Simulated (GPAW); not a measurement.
# 1T-PtSTe monolayer in an electric field, part 2 of 2

How does 1T-PtSTe monolayer screen a perpendicular field?

GPAW 26.7.0; GPAW, PAW setups; layer in a repeated cell with vacuum, relaxation of atoms and in-plane cell (the session's first sound run).

So far. Step 8 (In a field): The dipole is now -0.0692 e Å, against -0.10 in the run without a field.

### Step 9. In a field (continued)

Level of this step: GPAW, PAW setups; slab in vacuum (GPAW).

Electrostatic potential energy of an electron (without an applied field's), less the Fermi level, planar mean against z:

```tsv
z (Å)	electrostatic potential energy of an electron (without an applied field's), less the Fermi level, planar mean (eV)
0	5.10
1	4.85
2	4.85
3	4.85
4	4.85
5	4.85
6	4.83
7	4.57
8	1.10
9	-17.8
10	-9.70
11	-8.09
12	-4.62
13	4.86
14	5.32
15	5.35
16	5.35
17	5.35
18	5.35
19	5.35
20	5.35
```

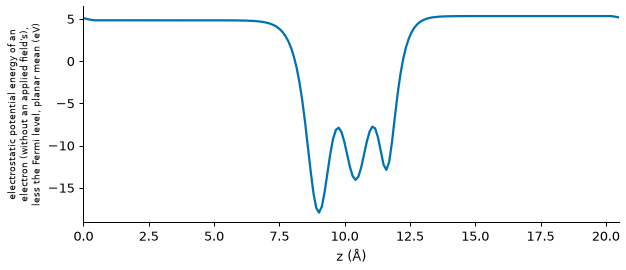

Electrostatic potential energy of an electron (without an applied field's), less the Fermi level, planar mean, plotted against z.

The dipole is now -0.0346 e Å, against -0.10 in the run without a field.

### Step 10. Field on

run.py

```python
import json
import numpy as np
from ase import Atoms
from gpaw import GPAW, PW
from gpaw.external import ConstantElectricField

slab = Atoms(
    ['Te', 'Pt', 'S'],
    positions=[
        [1.90389, 1.09921, 9.00000],
        [0.00000, -0.00000, 10.42912],
        [-0.00000, 2.19842, 11.61942]],
    cell=[[3.80779, 0.0, 0.0], [-1.90389, 3.29764, 0.0], [0.0, 0.0, 20.6194]],
    pbc=[True, True, False])

slab.calc = GPAW(mode=PW(400), xc='PBE', kpts={'size': (9, 9, 1), 'gamma': True},
                 occupations={'name': 'fermi-dirac', 'width': 0.05}, nbands='160%',
                 convergence={'density': 1e-05}, maxiter=200,
                 poissonsolver={'dipolelayer': 'xy'},
                 external=ConstantElectricField(0.3, [0, 0, 1]),
                 symmetry={'tolerance': 1e-3}, txt='slab.txt')
result = {}
energy = slab.get_potential_energy()
fermi = slab.calc.get_fermi_level()
v = slab.calc.get_electrostatic_potential().mean((0, 1)) - fermi
n = slab.calc.get_pseudo_density().mean((0, 1))
L = slab.cell[2, 2]
z = np.arange(len(v)) * L / len(v)
low, high = slab.positions[:, 2].min(), slab.positions[:, 2].max()
below, above = np.interp([low - 6.8, high + 6.8], z, v)
slopes = [np.interp(x, z, np.gradient(v, z)) for x in (low - 6.8, high + 6.8)]
eps = np.array([[slab.calc.get_eigenvalues(k, s) for k in range(len(slab.calc.get_ibz_k_points()))]
                for s in range(slab.calc.get_number_of_spins())]) - fermi
top, bottom = eps[eps < 0].max(), eps[eps > 0].min()
dipole = slab.get_dipole_moment()[2]
print(f'energy {energy:.4f} eV, Fermi level {fermi:.4f} eV, dipole {dipole:.5f} e A')
print(f'potential 6.8 A off the faces, from the Fermi level: lower {below:.4f} eV, upper {above:.4f} eV')
print(f'slope of the potential there: lower {slopes[0]:.5f}, upper {slopes[1]:.5f} eV/A')
print(f'nearest levels on the mesh: {top:.4f} and {bottom:.4f} eV')
print('magnetic moment', round(slab.get_magnetic_moment(), 3))
result.update(energy=energy, fermi=fermi, dipole=dipole, below=below, above=above, slopes=slopes, edges=[top, bottom],
              z=z.tolist(), v=v.tolist(), n=n.tolist(), positions=slab.positions.tolist(),
              forces=slab.get_forces(apply_constraint=False).tolist(), moments=slab.get_magnetic_moments().tolist())
json.dump(result, open('result.json', 'w'))
```

Started as:

```sh
> OMP_NUM_THREADS=1 OPENBLAS_NUM_THREADS=1 python run.py
```

Log:

```text
energy -14.5000 eV, Fermi level -1.8947 eV, dipole 0.00009 e A
potential 6.8 A off the faces, from the Fermi level: lower 5.1219 eV, upper 5.1207 eV
slope of the potential there: lower 0.00002, upper -0.00005 eV/A
nearest levels on the mesh: -0.4691 and 0.4022 eV
magnetic moment 0.0
```

The job ended after 1.8 min (1 thread of Arm Neoverse V2, shared host; peak memory 0.31 GiB).

Table of electrostatic potential energy of an electron (without an applied field's), less the Fermi level, planar mean by z:

```tsv
z (Å)	electrostatic potential energy of an electron (without an applied field's), less the Fermi level, planar mean (eV)
0	5.12
2	5.12
4	5.12
6	5.10
8	1.31
10	-9.67
12	-4.78
14	5.10
16	5.12
18	5.12
20	5.12
```

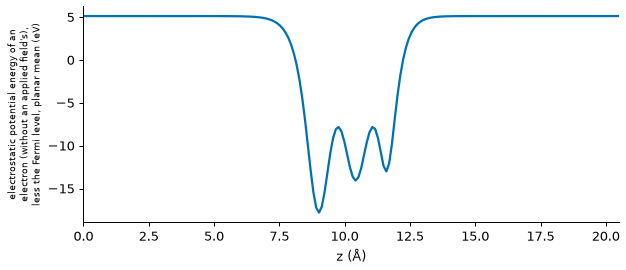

Electrostatic potential energy of an electron (without an applied field's), less the Fermi level, planar mean against z.

The dipole is now 8.6e-5 e Å, against -0.10 in the run without a field.

### Step 11. The series

The members are put on one axis.

This step: induced dipole against applied field (GPAW 26.7.0).

Dipole along the normal against field:

```tsv
field (V/Å)	dipole along the normal (e·Å)
-0.200	-0.173
-0.100	-0.138
-0.050	-0.121
0.000	-0.104
0.050	-0.0865
0.100	-0.0692
0.200	-0.0346
0.300	8.6e-5
```

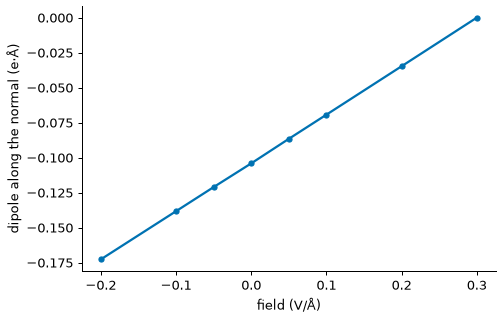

Dipole along the normal against field.

### Step 12. Summary of results

| Quantity | Value |
| --- | --- |
| work function, upper and lower face (Fermi level placed in the gap by the smearing) | 5.801 and 4.306 eV |
| ionisation energy from the upper face (highest filled level on the mesh) | 6.29 eV |
| electron affinity from the upper face (lowest empty Kohn-Sham level on the mesh) | 5.38 eV |
| dipole along the normal | -0.104 e Å |
| induced dipole per field | 0.345 e Å per V/Å |
| out-of-plane polarisability per area, α/(ε0 A) | 4.98 Å |

In words: The field induces 0.345 e Å per V/Å, a polarisable thickness α/(ε0 A) of 4.98 Å beside 2.62 Å between the outermost nuclei. A perfect conductor would give the distance between its two image planes; a dielectric of thickness t gives t(1 - 1/ε). The two faces differ by 1.5 eV, the step that the slab's dipole makes (e p/(ε0 A) gives 1.5 eV), so the dipole layer is needed. The levels nearest the Fermi level on the mesh lie 0.904 eV apart, so the slab is gapped there: the smearing puts the Fermi level inside the gap, and from either face the ionisation energy is the work function plus 0.49 eV. Both are Kohn-Sham levels on the mesh, and semilocal gaps are too small, so the affinity tends to come out too large and the ionisation energy too small. The induced dipole is linear in the field over this range. With elements this heavy, spin-orbit coupling can move band edges by tenths of an eV. The relaxation of atoms and cell ran in a fully periodic cell without the dipole layer, so the atoms of this polar layer felt a small spurious field. The layer's cell and atoms come from the relaxation; spin-orbit coupling and temperature are left out.

[Logs are printed without paths, hosts, clocks, repeated set-up lines and the standing remarks that a program may print on its own settings, such as how far it seeks lower states.]

[Hosts, paths, dates, database ids (printed as entryN), source tags and the programs' standing remarks are cut or masked in the printed files.]
